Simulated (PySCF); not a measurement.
# NMR shielding calculation, with input and output: C4H6BrNO

- system: C4H6BrNO, SMILES C=C(Br)C(=O)NC
- method: GIAO PBE0/pcSseg-1 NMR shielding, non-relativistic, gas phase (PySCF 2.14.0)

The geometry comes from this level: GFN2-xTB, MD frame at 250 fs, 300 K. It belongs to a series of runs on one base structure; here: MD frame at 250 fs, 300 K. Figures and captions count atoms from 1; the log counts them from 0 in places.

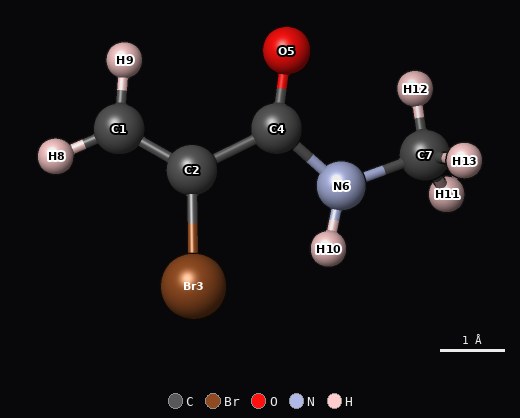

*The structure (ball-and-stick view, seen at a tilt; atoms are numbered from 1 in the order of the input).*

Bond lengths as drawn: Br–C 1.87 Å, C–C 1.32 to 1.50 Å, C–H 1.06 to 1.09 Å, C–N 1.38 to 1.47 Å, C–O 1.23 Å and H–N 1.01 Å.

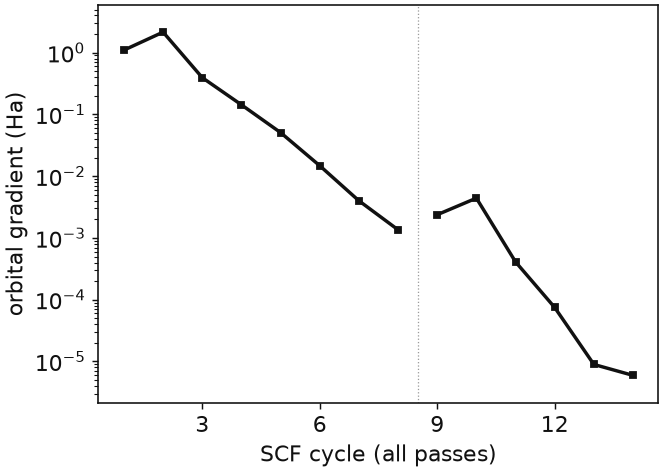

*Convergence of the self-consistent field: orbital gradient against the SCF cycle. The dotted line marks the change from a coarse to the final integration grid.*

The first 8 cycles use a coarse grid, the final grid takes over at cycle 9, and the field converges after 14 cycles in all.

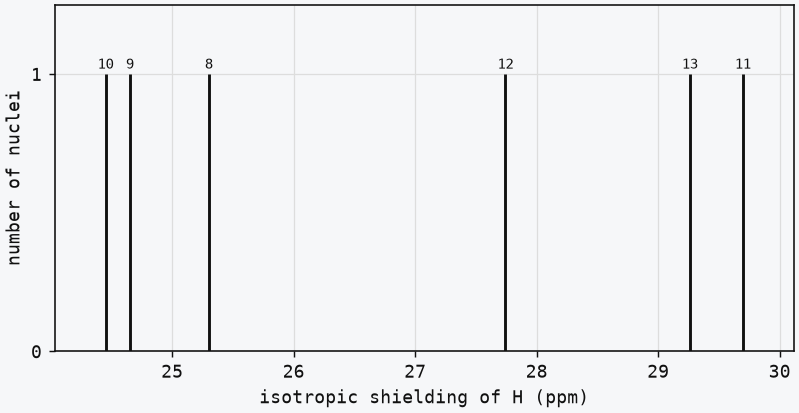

*Isotropic shieldings of the hydrogen nuclei in this fixed geometry, labelled by atom number; shielding grows to the right, so chemical shift grows to the left.*

The least shielded is H10 (24.5 ppm), the most shielded H11 (29.7 ppm).

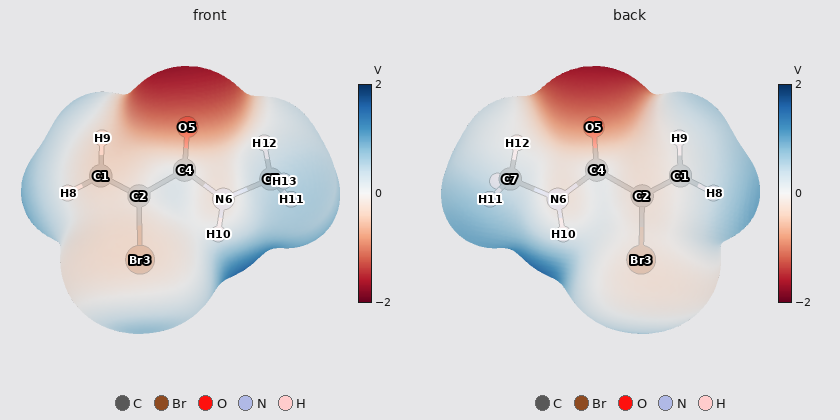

*The electrostatic potential painted on the density surface at 0.001 e/bohr³, seen face on and from behind; red is negative and blue positive.*

Its dipole moment is 2.43 D.

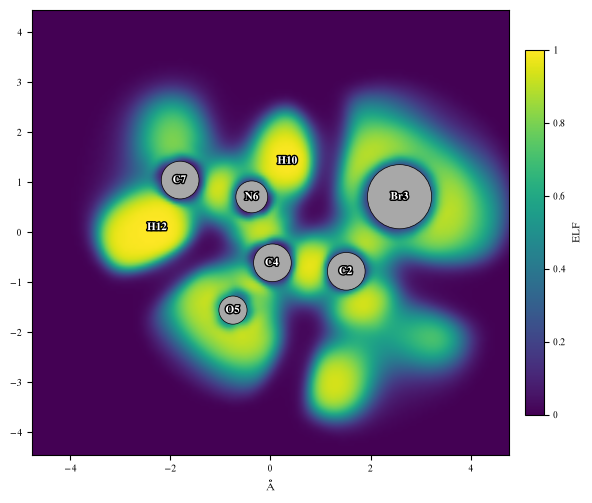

*ELF on the plane of atoms C4, N6 and H10. Grey discs, where drawn, cover atomic cores.*

The section cuts through C, Br, O, N and H sites. C–O (1.23 Å): the ELF peaks at about 0.90 between the atoms; a double or triple bond. C–Br (1.87 Å): the ELF peaks at about 0.90 between the atoms (a covalent bond). N–H (1.01 Å): the ELF climbs to about 1 towards the hydrogen, as it does in any bond to H (a covalent bond by its length). C–N (1.47 Å): the ELF peaks at about 0.95 between the atoms (a covalent bond).

These pictures come from the run below.

### The input
```
{"job": {"kind": "nmr", "xc": "PBE0", "basis": "pcSseg-1", "pop": false}, "charge": 0, "multiplicity": 1}
C     -2.852800     0.382600    -0.207100
C     -1.801700    -0.292100     0.214500
Br    -1.962700    -2.047300     0.826200
C     -0.413900     0.260300     0.112100
O     -0.170900     1.460400    -0.026900
N      0.570000    -0.709600     0.083000
C      1.966100    -0.350600    -0.211400
H     -3.870100     0.011700    -0.269400
H     -2.685400     1.435200    -0.416300
H      0.293600    -1.667800     0.251000
H      2.385500    -1.064700    -0.866300
H      1.900500     0.677000    -0.447900
H      2.430400    -0.363100     0.757900
```

The first line tells a small driver script what to run in PySCF; the rest is the geometry in Å.

Launched with:
```bash
OMP_NUM_THREADS=1 python <driver script> task.json out
```

### Log
```
coarse grid: 53184 points
cycle   1  E = -2859.0560895615  dE = -8.609e-02  |g| = 1.100e+00  |ddm| = 3.505e+00
cycle   2  E = -2858.2745205022  dE =  7.816e-01  |g| = 2.152e+00  |ddm| = 3.215e+00
cycle   3  E = -2859.1853346316  dE = -9.108e-01  |g| = 3.943e-01  |ddm| = 2.849e+00
cycle   4  E = -2859.2115841589  dE = -2.625e-02  |g| = 1.432e-01  |ddm| = 3.738e-01
cycle   5  E = -2859.2149856879  dE = -3.402e-03  |g| = 5.083e-02  |ddm| = 1.312e-01
cycle   6  E = -2859.2154970906  dE = -5.114e-04  |g| = 1.478e-02  |ddm| = 4.308e-02
cycle   7  E = -2859.2155423340  dE = -4.524e-05  |g| = 4.001e-03  |ddm| = 1.646e-02
cycle   8  E = -2859.2155458940  dE = -3.560e-06  |g| = 1.355e-03  |ddm| = 4.050e-03
final grid: 112344 points
cycle   9  E = -2859.2155250225  dE =  7.687e-07  |g| = 2.378e-03  |ddm| = 3.656e-03
cycle  10  E = -2859.2155221199  dE =  2.903e-06  |g| = 4.412e-03  |ddm| = 5.616e-03
cycle  11  E = -2859.2155262170  dE = -4.097e-06  |g| = 4.095e-04  |ddm| = 3.742e-03
cycle  12  E = -2859.2155262500  dE = -3.300e-08  |g| = 7.478e-05  |ddm| = 3.412e-04
cycle  13  E = -2859.2155262512  dE = -1.246e-09  |g| = 8.947e-06  |ddm| = 5.944e-05
cycle  14  E = -2859.2155262513  dE = -1.819e-11  |g| = 5.950e-06  |ddm| = 1.161e-05
converged SCF energy = -2859.2155262513

GIAO shielding tensors (ppm)
atom      isotropic    diamagn.    paramagn.     s11        s22        s33       span
  0 C       53.098     249.344    -196.246    -57.521     58.035    158.781    216.302
  1 C       47.979     256.437    -208.457    -54.669     88.370    110.238    164.907
  2 Br    2141.802    3122.850    -981.048   1666.484   1898.005   2860.919   1194.435
  3 C       17.649     245.599    -227.950    -74.538     40.056     87.430    161.968
  4 O      -44.555     402.342    -446.897   -326.647   -186.021    379.002    705.649
  5 N      131.588     330.740    -199.151     23.598    172.960    198.207    174.609
  6 C      161.629     246.632     -85.004    133.524    159.928    191.434     57.910
  7 H       25.302      27.775      -2.473     21.966     23.388     30.552      8.586
  8 H       24.652      29.598      -4.946     21.771     22.404     29.783      8.012
  9 H       24.452      34.014      -9.562     13.281     25.120     34.956     21.675
 10 H       29.697      29.433       0.264     24.218     28.131     36.742     12.524
 11 H       27.743      30.484      -2.741     23.012     28.583     31.635      8.623
 12 H       29.261      29.262      -0.001     22.840     28.068     36.874     14.034
```

### Results in brief

| quantity | value |
| --- | --- |
| outcome | converged |
| total energy | −2859.215526 hartree |
| HOMO | −7.42 eV |
| LUMO | −1.30 eV |
| dipole moment | 2.43 D |
| isotropic shielding, C | 17.6 to 161.6 ppm |
| isotropic shielding, Br | 2141.8 ppm |
| isotropic shielding, O | −44.6 ppm |
| isotropic shielding, N | 131.6 ppm |
| isotropic shielding, H | 24.5 to 29.7 ppm |
| hardware | 1 CPU thread, shared host |
| wall time | 80 s |
| peak memory | 0.86 GiB |

### Remarks

Spin–orbit coupling is left out, which matters for the heavy atoms.

Hardware used: one thread of Intel Xeon at 2.5 GHz. The machine was shared with other jobs.
